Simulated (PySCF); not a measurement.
Atomic calculation, with input and output: Ag⁺

System: Ag⁺, configuration 1s2 2s2 2p6 3s2 3p6 3d10 4s2 4p6 4d9 5p1, multiplicity 3.
Method: unrestricted PBE, ANO-RCC-VTZP, spin-free X2C-1e, Gaussian nucleus (PySCF).

**Input**
```python
from pyscf import gto, scf, dft, mp, cc
import basis_set_exchange as bse
mol = gto.M(atom="Ag 0 0 0", charge=1, spin=2, symmetry="D2h",
            basis=gto.basis.parse(bse.get_basis("ANO-RCC-VTZP", elements=["Ag"], fmt="nwchem")),
            nucmod="G")
mf = dft.UKS(mol, xc="PBE").sfx2c1e()
mf.irrep_nelec = {'Ag': (8, 7), 'B1g': (2, 2), 'B2g': (2, 2), 'B3g': (2, 2), 'B1u': (4, 3), 'B2u': (3, 3), 'B3u': (3, 3)}
mf.kernel()
```

The script is an equivalent of what the driver set up; the driver started from orbitals of its own, so the log can be shorter than this script's would be, and it computed the properties (radii, ⟨L²⟩, response) afterwards. It held the occupations shell by shell, which the script's counts by irreducible representation don't always enforce.

**The program's output (extracts)**
```
damping factor = 0
level_shift factor = 0
DIIS = <class 'pyscf.scf.diis.CDIIS'>
diis_start_cycle = 1
diis_space = 10
diis_damp = 0
SCF conv_tol = 1e-09
SCF conv_tol_grad = None
number electrons alpha = 24  beta = 22
XC functionals = PBE
    J. P. Perdew, K. Burke, and M. Ernzerhof.,  Phys. Rev. Lett. 77, 3865 (1996)
    J. P. Perdew, K. Burke, and M. Ernzerhof.,  Phys. Rev. Lett. 78, 1396 (1997)
    J. P. Perdew, K. Burke, and M. Ernzerhof.,  Phys. Rev. Lett. 77, 3865 (1996)
    J. P. Perdew, K. Burke, and M. Ernzerhof.,  Phys. Rev. Lett. 78, 1396 (1997)
cycle= 1 E= -5314.18328231765  delta_E= -0.0178  |g|= 0.0674  |ddm|= 0.142
cycle= 2 E= -5314.18305485271  delta_E= 0.000227  |g|= 0.071  |ddm|= 0.0439
cycle= 3 E= -5314.1838797565  delta_E= -0.000825  |g|= 0.0105  |ddm|= 0.0261
cycle= 4 E= -5314.18389926415  delta_E= -1.95e-05  |g|= 0.000271  |ddm|= 0.00342
cycle= 5 E= -5314.18389927762  delta_E= -1.35e-08  |g|= 2.02e-05  |ddm|= 9.18e-05
cycle= 6 E= -5314.18389927776  delta_E= -1.41e-10  |g|= 2.86e-06  |ddm|= 1.7e-05
converged SCF energy = -5314.18389927776  <S^2> = 2.0003493  2S+1 = 3.0002329
```

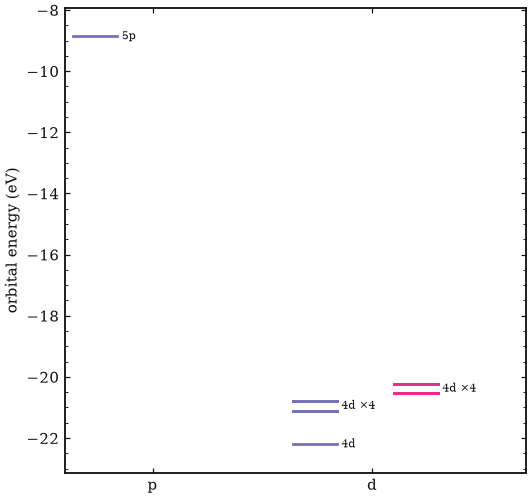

Fig. 1: Orbital energies of the mean field, from the top down to −22.2 eV, by angular momentum, α spin at the left of each column and β at the right; ×n counts the orbitals under one label. Empty levels that the record names by l alone aren't drawn. The highest filled orbital is 5p α at −8.86 eV, the lowest empty one d β at −19.9 eV.

**Results in brief**

| quantity | value |
| --- | --- |
| outcome | converged |
| total energy | −5314.1839 hartree |
| ⟨S²⟩ | 2.000 |
| ⟨L²⟩ | 8.01 |
| SCF iterations | 6 |
| hardware | 1 CPU thread, shared host |
| CPU time | 1.8 s (integrals apart) |

**Notes**

The driver held the occupations shell by shell, and empty s levels lie below the filled 5p. This is not the ground configuration of the species. ⟨L²⟩ departs from that of the intended term, so the determinant mixes terms.
